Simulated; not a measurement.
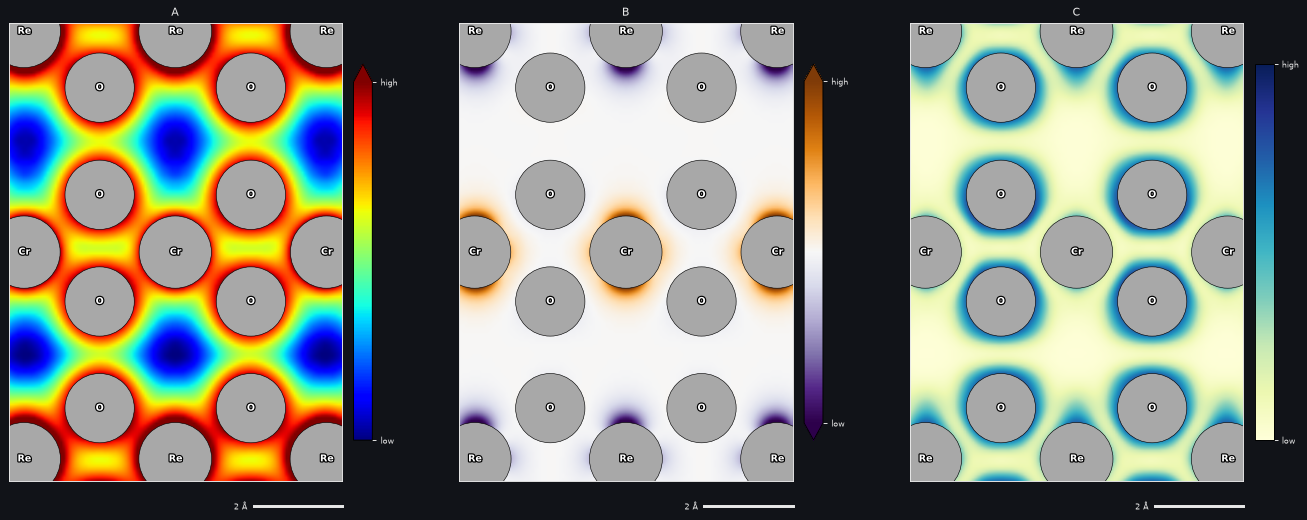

CrReO₄: 3 fields on the (100) plane of the conventional cell, with unlabelled colour scales. Grey discs cover the atomic cores.

Space group P4/nmm; a generated structure, not necessarily the stable one; spin-polarised.

Theory: DFT PBE, scalar-relativistic, plane waves, PAW.

```
CELL_PARAMETERS angstrom
3.41869 0.00000 0.00000
0.00000 3.41869 0.00000
0.00000 0.00000 9.66636
ATOMIC_POSITIONS crystal
Cr 0.00000 0.50000 0.61548
Cr 0.50000 0.00000 0.38452
Re 0.00000 0.50000 0.13186
Re 0.50000 0.00000 0.86814
O 0.00000 0.00000 0.00000
O 0.50000 0.50000 0.00000
O 0.00000 0.00000 0.50000
O 0.50000 0.50000 0.50000
O 0.00000 0.00000 0.25056
O 0.00000 0.00000 0.74944
O 0.50000 0.50000 0.74944
O 0.50000 0.50000 0.25056
```

Question: Match the panels to the quantities (electron localisation function, spin density and valence pseudo-density).

Answer: Panel A: valence pseudo-density. Panel B: spin density (confined to the magnetic sites and close to zero elsewhere). Panel C: electron localisation function. From the grid: Cr–O (2.04 Å): ρ is about 0.57 e/Å³ halfway; the ELF peaks at about 0.85 in the valence shell of O, 0.7 Å from its nucleus, and is about 0.20 at the midpoint (no localised pair shows between them). Re–O (2.06 Å): ρ is about 0.77 e/Å³ halfway; the ELF peaks at about 0.85 in the valence shell of O, 0.6 Å from its nucleus, and is about 0.20 at the midpoint; no shared electron pair shows on this line.

The PBE single point behind this (12 atoms in its input) took 3.4 min on one thread of Intel Xeon Platinum 8488C (Sapphire Rapids), with a peak memory of 1.1 GiB. The command was `dft run input.yaml --threads 1 --pin off --max-ram 2560MiB --backend cpu --events-out ev --progress --plain --runs-dir out`. The host was shared, so the time is rough. The program was a development build.
